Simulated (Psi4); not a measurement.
## Property calculation of PH2O2 (charge −1)

- system: PH2O2, charge −1, SMILES O=[PH2][O-]
- method: CISD/6-31G*, RHF, DKH2 (Psi4 1.11)

The geometry comes from this level: GFN2-xTB (4 decimals).

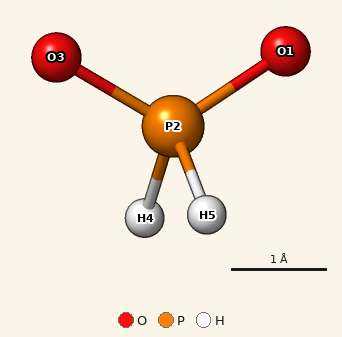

The input geometry (ball-and-stick view, seen at a tilt; atoms are numbered from 1 in the order of the input).

## The input (h2o2p.py)
```python
import psi4
from rdkit import Chem

psi4.set_memory('1600 MB')
psi4.set_num_threads(1)
psi4.core.set_output_file('run.log', False)

rd = Chem.SDMolSupplier('h2o2p.sdf', removeHs=False, sanitize=False)[0]
xyz = rd.GetConformer().GetPositions()
atoms = '\n'.join(f'{a.GetSymbol()} {x:.4f} {y:.4f} {z:.4f}' for a, (x, y, z) in zip(rd.GetAtoms(), xyz))
m = psi4.geometry('-1 1\n' + atoms + '\nsymmetry c1')

options = {'basis': '6-31G*', 'reference': 'rhf', 'scf_type': 'pk', 'freeze_core': True, 'num_roots': 3, 'calc_s_squared': True, 'opdm': True, 'relativistic': 'dkh', 'dkh_order': 2}
psi4.set_options(options)

e_tot, wfn = psi4.energy('cisd', return_wfn=True)
psi4.oeprop(wfn, 'MULLIKEN_CHARGES', 'MAYER_INDICES')
print(f'total energy {e_tot:.8f} hartree = {e_tot * 27.211386:.5f} eV')
```

## File h2o2p.sdf
```

     RDKit          3D

  5  4  0  0  0  0  0  0  0  0999 V2000
   -0.5697    0.4181    1.3449 O   0  0  0  0  0  0  0  0  0  0  0  0
    0.0240   -0.0294    0.0671 P   0  0  0  0  0  5  0  0  0  0  0  0
    1.0871   -1.0561    0.1054 O   0  0  0  0  0  0  0  0  0  0  0  0
   -0.9935   -0.4178   -0.8312 H   0  0  0  0  0  0  0  0  0  0  0  0
    0.4521    1.0853   -0.6862 H   0  0  0  0  0  0  0  0  0  0  0  0
  2  1  2  0
  3  2  1  0
  4  2  1  0
  5  2  1  0
M  CHG  1   3  -1
M  END
$$$$
```

Run on 1 thread of Intel Xeon (Granite Rapids), 64 GiB of memory available, shared host.

Run as:
```bash
python h2o2p.py
```

## The program's output
```
Relativistic analytic gradients are not implemented yet, re-routing to finite differences.

   => Loading Basis Set <=

    Name: 6-31G*
    Role: ORBITAL
    Keyword: BASIS

         ---------------------------------------------------------
                                   SCF
                              RHF Reference
                        1 Threads,   1525 MiB Core
         ---------------------------------------------------------

  ==> Geometry <==

    Molecular point group: c1
    Full point group: C1

    Geometry (in Angstrom), charge = -1, multiplicity = 1:

       Center              X                  Y                   Z               Mass
    ------------   -----------------  -----------------  -----------------  -----------------
         O           -0.700103225244     0.578807646193     0.979452667542    15.994914619570
         P           -0.106403225244     0.131307646193    -0.298347332458    30.973761998420
         O            0.956696774756    -0.895392353807    -0.260047332458    15.994914619570
         H           -1.123903225244    -0.257092353807    -1.196647332458     1.007825032230
         H            0.321696774756     1.246007646193    -1.051647332458     1.007825032230

  Running in c1 symmetry.

  Rotational constants: A =      1.14871  B =      0.31321  C =      0.26302 [cm^-1]
  Rotational constants: A =  34437.40773  B =   9389.71227  C =   7885.01124 [MHz]
  Nuclear repulsion =  117.880965554409997

  Charge       = -1
  Multiplicity = 1
  Electrons    = 34
  Nalpha       = 17
  Nbeta        = 17

  ==> Algorithm <==

  SCF Algorithm Type is PK.
  DIIS enabled.
  MOM disabled.
  Fractional occupation disabled.
  Guess Type is SAD.
  Energy threshold   = 1.00e-08
  Density threshold  = 1.00e-08
  Integral threshold = 1.00e-12

  ==> Primary Basis <==

  Basis Set: 6-31G*
    Blend: 6-31G*
    Number of shells: 24
    Number of basis functions: 53
    Number of Cartesian functions: 53
    Spherical Harmonics?: false
    Max angular momentum: 2

   => Loading Basis Set <=

    Name: (6-31G* AUX)
    Role: DECON
    Keyword: BASIS_RELATIVISTIC

  ==> Integral Setup <==

  Using in-core PK algorithm.
   Calculation information:
      Number of atoms:                   5
      Number of AO shells:              24
      Number of primitives:             65
      Number of atomic orbitals:        53
      Number of basis functions:        53

      Integral cutoff                 1.00e-12
      Number of threads:                 1

  Performing in-core PK
  Using 2049192 doubles for integral storage.
  We computed 44087 shell quartets total.
  Whereas there are 45150 unique shell quartets.

  ==> DiskJK: Disk-Based J/K Matrices <==

    J tasked:                  Yes
    K tasked:                  Yes
    wK tasked:                  No
    Memory [MiB]:             1144
    Schwarz Cutoff:          1E-12

    Computing 2-order Douglas-Kroll-Hess integrals.
    Adding Douglas-Kroll-Hess corrections to the potential integrals.
  Minimum eigenvalue in the overlap matrix is 9.2232233528E-03.
  Reciprocal condition number of the overlap matrix is 1.5986056413E-03.
    Using symmetric orthogonalization.

  ==> Pre-Iterations <==

  SCF Guess: Superposition of Atomic Densities via on-the-fly atomic UHF (no occupation information).

   -------------------------
    Irrep   Nso     Nmo
   -------------------------
     A         53      53
   -------------------------
    Total      53      53
   -------------------------

  ==> Iterations <==

                        Total Energy        Delta E     RMS |[F,P]|

   @RHF iter SAD:  -491.84457810890035   -4.91845e+02   0.00000e+00
   @RHF iter   1:  -492.24514418313265   -4.00566e-01   1.34160e-02 DIIS/ADIIS
   @RHF iter   2:  -492.36451426366779   -1.19370e-01   9.86300e-03 DIIS/ADIIS
   @RHF iter   3:  -492.46173981390268   -9.72256e-02   6.48084e-04 DIIS/ADIIS
   @RHF iter   4:  -492.46261460853191   -8.74795e-04   1.11375e-04 DIIS/ADIIS
   @RHF iter   5:  -492.46264615811350   -3.15496e-05   2.85395e-05 DIIS
   @RHF iter   6:  -492.46264896439146   -2.80628e-06   8.67016e-06 DIIS
   @RHF iter   7:  -492.46264934016557   -3.75774e-07   1.97526e-06 DIIS
   @RHF iter   8:  -492.46264935979480   -1.96292e-08   3.74931e-07 DIIS
   @RHF iter   9:  -492.46264936030320   -5.08408e-10   1.82880e-07 DIIS
   @RHF iter  10:  -492.46264936035669   -5.34897e-11   4.22169e-08 DIIS
   @RHF iter  11:  -492.46264936036323   -6.53699e-12   8.96771e-09 DIIS
  Energy and wave function converged.

  ==> Post-Iterations <==

    Orbital Energies [Eh]
    ---------------------

    Doubly Occupied:

       1A    -80.028342     2A    -20.286813     3A    -20.286796
       4A     -7.368667     5A     -5.233523     6A     -5.233059
       7A     -5.232788     8A     -1.093685     9A     -1.026475
      10A     -0.564589    11A     -0.390072    12A     -0.366538
      13A     -0.326854    14A     -0.230102    15A     -0.222203
      16A     -0.199437    17A     -0.191066

    Virtual:

      18A      0.434479    19A      0.458248    20A      0.502682
      21A      0.514248    22A      0.625278    23A      0.635604
      24A      0.833672    25A      0.881099    26A      1.060178
      27A      1.160245    28A      1.183754    29A      1.223735
      30A      1.305916    31A      1.357143    32A      1.491767
      33A      1.570073    34A      1.583248    35A      1.638617
      36A      1.650119    37A      1.691056    38A      1.789111
      39A      1.843944    40A      1.859446    41A      2.355212
      42A      2.375005    43A      2.396443    44A      2.396558
      45A      2.474665    46A      2.631238    47A      2.666435
      48A      2.876382    49A      3.342378    50A      3.443138
      51A      4.012835    52A      4.296312    53A      4.393078

    Final Occupation by Irrep:
              A
    DOCC [    17 ]
    NA   [    17 ]
    NB   [    17 ]

  @RHF Final Energy:  -492.46264936036323

   => Energetics <=

    Nuclear Repulsion Energy =            117.8809655544099968
    One-Electron Energy =                -924.1252108854017706
    Two-Electron Energy =                 313.7815959706285867
    Total Energy =                       -492.4626493603632298

Computation Completed

Properties will be evaluated at   0.000000,   0.000000,   0.000000 [a0]

Properties computed using the SCF density matrix

 Multipole Moments:

 ------------------------------------------------------------------------------------
     Multipole            Electronic (a.u.)      Nuclear  (a.u.)        Total (a.u.)
 ------------------------------------------------------------------------------------

 L = 1.  Multiply by 2.5417464519 to convert [e a0] to [Debye]
 Dipole X            :          0.3518627           -0.6529125           -0.3010498
 Dipole Y            :         -0.4328521            0.8047443            0.3718922
 Dipole Z            :          0.9854337           -1.8297499           -0.8443163
 Magnitude           :                                                    0.9704663

 ------------------------------------------------------------------------------------

	total time  =          1 seconds =       0.02 minutes
   => Loading Basis Set <=

    Name: (6-31G* AUX)
    Role: DECON
    Keyword: BASIS_RELATIVISTIC

 MINTS: Wrapper to libmints.

   Calculation information:
      Number of threads:                 1
      Number of atoms:                   5
      Number of AO shells:              24
      Number of SO shells:              24
      Number of primitives:             65
      Number of atomic orbitals:        53
      Number of basis functions:        53

      Number of irreps:                  1
      Integral cutoff                 1.00e-12
      Number of functions per irrep: [  53 ]

 OEINTS: Overlap, kinetic, potential, dipole, and quadrupole integrals
         stored in file 35.

      Computing two-electron integrals...done
      Computed 990856 non-zero two-electron integrals.
        Stored in file 33.

        ==> Transform all two-electron integrals <==

	Presorting SO-basis two-electron integrals.
	Sorting File: SO Ints (nn|nn) nbuckets = 1
	Constructing frozen core operators
	Starting first half-transformation.
	Sorting half-transformed integrals.
	First half integral transformation complete.
	Starting second half-transformation.
	Two-electron integral transformation complete.

	total time  =          0 seconds =       0.00 minutes

        **********************************************************
        *                                                        *
        *                   CCSD Integral Sort                   *
        *                                                        *
        **********************************************************

        CC integral sort will use                     20.30 mb

        Number of (ab|cd) temporary files:                2
        Number of (ab|ci) temporary files:                3
        Starting temporary file number:                 270

        Initial sort........done.

        Sort (IJ|KL)........done.
        Sort (IJ|KA) 1/2....done.
        Sort (IJ|KA) 2/2....done.
        Sort (IA|JB)........done.
        Sort (IJ|AB)........done.
        Sort (IA|BC) 1/3....done.
        Sort (IA|BC) 2/3....done.
        Sort (IA|BC) 3/3....done.
        Sort (AB|CD) 1/2....done.
        Sort (AB|CD) 2/2....done.

	total time  =          1 seconds =       0.02 minutes

        *******************************************************
        *                                                     *
        *                        CISD                         *
        *      Singles Doubles Configuration Interaction      *
        *                                                     *
        *                                                     *
        *******************************************************

  ==> Input parameters <==

        Freeze core orbitals?                 yes
        Use frozen natural orbitals?           no
        r_convergence:                  1.000e-07
        e_convergence:                  1.000e-06
        Number of DIIS vectors:                 8
        Number of frozen core orbitals:         7
        Number of active occupied orbitals:    10
        Number of active virtual orbitals:     36
        Number of frozen virtual orbitals:      0

  ==> Memory <==

        available memory =                           1525.88 mb
        minimum memory requirements for QCISD =         3.00 mb
        (T) algorithm:                                  2.29 mb (low-memory)
        memory requirements for QCISD(T) =              2.29 mb

  ==> Define tiling <==

        v(ab,cd) diagrams will be evaluated in   1 blocks.
        v(ab,ci) diagrams will be evaluated in   1 blocks over ov2.
        v(ab,ci) diagrams will be evaluated in   1 blocks over ov.

  Allocate cpu memory (     6.56 mb).....done.
  Initialize cpu memory..................done.

  Begin CISD iterations

   Iter  DIIS          Energy       d(Energy)          |d(T)|     time
      0   0 1   -0.4715151810   -0.4715151810    0.3227748714        0
      1   1 1   -0.4133996324    0.0581155486    0.0671079035        0
      2   2 1   -0.4303268898   -0.0169272574    0.0187346245        0
      3   3 1   -0.4312303751   -0.0009034853    0.0041445274        0
      4   4 1   -0.4313152025   -0.0000848273    0.0011939693        0
      5   5 1   -0.4313225190   -0.0000073165    0.0002326743        0
      6   6 1   -0.4313227419   -0.0000002230    0.0000603793        0
      7   7 1   -0.4313227582   -0.0000000163    0.0000144442        0
      8   8 1   -0.4313227591   -0.0000000009    0.0000039192        0
      9   8 2   -0.4313227592   -0.0000000001    0.0000008198        0
     10   8 3   -0.4313227592   -0.0000000000    0.0000001849        0
     11   8 4   -0.4313227592   -0.0000000000    0.0000000453        0

  CISD iterations converged!

  CISD variational energy:      -0.431322759195
  CISD transition energy:       -0.431322759399

        OS SCS-MP2 correlation energy:          -0.412613521940
        SS SCS-MP2 correlation energy:          -0.042556859780
        SCS-MP2 correlation energy:             -0.455170381720
      * SCS-MP2 total energy:                 -492.917819742083

        OS MP2 correlation energy:              -0.343844601617
        SS MP2 correlation energy:              -0.127670579339
        MP2 correlation energy:                 -0.471515180956
      * MP2 total energy:                     -492.934164541319

        OS CISD correlation energy:             -0.330143848074
        SS CISD correlation energy:             -0.101178911324
        CISD correlation energy:                -0.431322759195
      * CISD total energy:                    -492.893972119558

  Total time for CISD iterations:       0.13 s (user)
                                        0.12 s (system)
                                           0 s (total)

  Time per iteration:                   0.01 s (user)
                                        0.01 s (system)
                                        0.00 s (total)

	total time  =          0 seconds =       0.00 minutes

Properties will be evaluated at   0.000000,   0.000000,   0.000000 [a0]
OEProp: No title given, name of density matrix used for the following properties is 'CEPA unrelaxed density'
  Mulliken Charges: (a.u.)
   Center  Symbol    Alpha    Beta     Spin     Total
       1     O     4.38649  4.38649  0.00000 -0.77298
       2     P     7.00403  7.00403  0.00000  0.99193
       3     O     4.38652  4.38652  0.00000 -0.77304
       4     H     0.61148  0.61148  0.00000 -0.22295
       5     H     0.61148  0.61148  0.00000 -0.22295

   Total alpha = 17.00000, Total beta = 17.00000, Total charge = -1.00000

  Mayer Bond Indices:

  Irrep: 1 Size: 5 x 5

                 1                   2                   3                   4                   5

    1     0.00000000000000     1.59911512382487    -0.00054764590998     0.02229441289788     0.02230928475959
    2     1.59911512382487     0.00000000000000     1.59903726493034     0.78351990372270     0.78346041650925
    3    -0.00054764590998     1.59903726493034     0.00000000000000     0.02228519711056     0.02232268955883
    4     0.02229441289788     0.78351990372270     0.02228519711056     0.00000000000000     0.00947992863006
    5     0.02230928475959     0.78346041650925     0.02232268955883     0.00947992863006     0.00000000000000

  Atomic Valences:

 #  #
 Irrep: 1
      1:    1.643171175572357
      2:    4.765132708987164
      3:    1.643097505689748
      4:    0.837579442361201
      5:    0.837572319457734
```

## Standard output
```
total energy -492.89397212 hartree = -13412.32813 eV
```

## Summary

```tsv
quantity	value
outcome	converged
total energy	−492.893972 hartree
SCF energy	−492.462649 hartree
MP2 energy	−492.934165 hartree
correlation energy	−0.431323 hartree
basis functions	53
wall time	2.4 s
peak memory	0.27 GiB
```
